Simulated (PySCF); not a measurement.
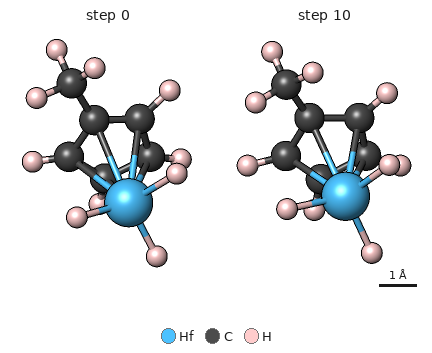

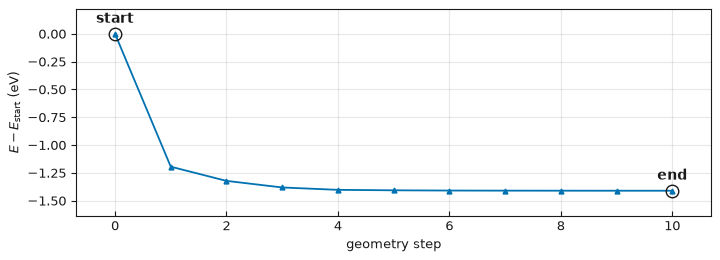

First and last geometry of a relaxation of C$_{6}$H$_{10}$Hf, with the history of the run. The picture is a ball-and-stick view, seen from a free direction.

The start comes from GFN2-xTB. Its atoms were then displaced at random by about 0.03 Å.

Level of theory: PBE0-D3(BJ)/def2-SVP geometry optimisation, gas phase in PySCF. 

What do the curves and the structures tell?

It converged. The energy falls by 1.410 eV in 10 geometry steps. The largest move after the best rigid fit is that of an H atom, 0.32 Å. By element the largest moves are H 0.32 Å, Hf 0.18 Å, C 0.13 Å. Near-neighbour distances that change, for instance: C–C 1.296 → 1.421 Å, H–Hf 1.967 → 1.864 Å, C–Hf 2.587 → 2.485 Å, C–Hf 2.565 → 2.477 Å. Among the angles between lasting bonds that change: Hf–C–H 130.6° → 117.4°, C–C–H 116.4° → 126.1°, Hf–C–H 128.2° → 119.1°.

The PBE0-D3(BJ)/def2-SVP geometry optimisation behind this (17 atoms in its input) took 7.1 min of wall time on one thread of Intel Xeon at 2.5 GHz, with a peak memory of 0.7 GiB. The host was shared with other jobs, which can slow a run.
